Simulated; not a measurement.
# LiF (CsCl type): Wannier inputs, tried as typed

Which of these Wannier inputs for LiF (CsCl type) end well? Each is run as it stands.

Program: an electronic-structure code. Level of theory: plane waves, PAW; the settings change from run to run, as each input shows. These are calculated values, not measurements.

## (1) The starting structure

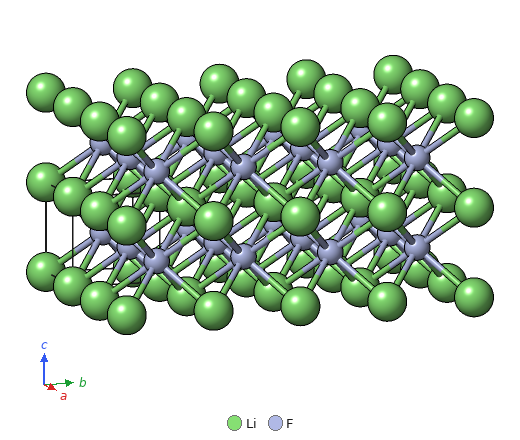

Start, viewed slightly off an axis; lithium green, fluorine light blue. 3×4×2 cells are drawn. Atoms on the faces are drawn again on the opposite ones.

As a file:

```
Li F
1.0
     2.51626    0.00000    0.00000
     0.00000    2.51626    0.00000
     0.00000    0.00000    2.51626
Li F
1 1
Cartesian
  0.0000 0.0000 0.0000
  1.2581 1.2581 1.2581
```

Cell and atoms come from an earlier r2SCAN relaxation.

## (2) Run 1

Input file input.yaml:

```yaml
crystal:
  lattice:
    - [2.5162584444, 0.0, 0.0]
    - [0.0, 2.5162584444, 0.0]
    - [0.0, 0.0, 2.5162584444]
  atoms:
    - { symbol: Li, position: [0.0, 0.0, 0.0] }
    - { symbol: F, position: [0.5, 0.5, 0.5] }
kpoints:
  mp_grid: { grid: [8, 8, 8] }
  band_path:
    path:
      - [[0.0, 0.0, 0.0], [7.123362701384e-52, 0.5, 1.275657215476e-35], [0.5, 0.5, -5.740457469642e-35], [0.0, 0.0, 0.0], [0.5, 0.5, 0.5], [7.123362701384e-52, 0.5, 1.275657215476e-35]]
      - [[0.5, 0.5, 0.5], [0.5, 0.5, -5.740457469642e-35]]
    npoints: 10
hamiltonian:
  xc: pbe
scf:
  occupations: { method: fixed }
  n_extra_bands: 6
output:
  forces: false
  stress: false
  eigenvalues: true
  wannier:
    kmesh: [6, 6, 6]
    projections: [{ species: Si, l: p }]
    minimise: true
    write_hr: true
    conv_tol: 1.0e-08
    max_iter: 1000
    disentanglement: { window: [-7.48, 22.45], frozen_window: [-4.48, 11.25] }
```

The run is started by

```
> dft run input.yaml --threads 4 --pin off --max-ram 3686MiB --backend cpu --events-out ev --progress --plain --runs-dir out
```

What it wrote:

```text
Error: inconsistent input (output.wannier.projections[].species, crystal.atoms): output.wannier: Si is not a species of this cell
```

Wall time 0.04 s (4 threads of Arm Neoverse V1, shared host); peak memory 0.07 GiB.

**Diagnosis.** Refused before any calculation. The projections name an element that isn't in the cell. To mend it, name an element of the cell.

## (3) Run 2

Changes to input.yaml since step 2:

```diff
@@ -26,3 +26,3 @@
     kmesh: [6, 6, 6]
-    projections: [{ species: Si, l: p }]
+    projections: [{ species: Li, l: s, shell: 2 }, { species: F, l: p, shell: 2 }]
     minimise: true
@@ -31,2 +31,2 @@
     max_iter: 1000
-    disentanglement: { window: [-7.48, 22.45], frozen_window: [-4.48, 11.25] }
+    disentanglement: { window: [-5.48, 14.45], frozen_window: [-9.48, 18.45] }
```

The run is started by

```
> dft run input.yaml --threads 4 --pin off --max-ram 3686MiB --backend cpu --events-out ev --progress --plain --runs-dir out
```

What it wrote:

```text
Error: invalid value for `output.wannier.disentanglement.frozen_window`: [-9.48, 18.45] eV must nest inside the outer window [-5.48, 14.45] eV
```

It took 0.05 s on 4 threads of Arm Neoverse V1, shared host; peak memory 0.07 GiB.

**Diagnosis.** The program refused the input. The frozen window reaches beyond the outer window. Cure: keep the frozen window inside the outer one.

## (4) Summary

```tsv
run	settings	ended	fault	time
1	PBE, 0 functions, 6×6×6, window -7.48 to 22.45 eV, frozen -4.48 to 11.25 eV	refused	the projections name an element that isn't in the cell	0.04 s
2	PBE, 4 functions, 6×6×6, window -5.48 to 14.45 eV, frozen -9.48 to 18.45 eV	refused	the frozen window reaches beyond the outer window	0.05 s
```

2 refused. No run passed without a fault or warning, so no result is quoted.
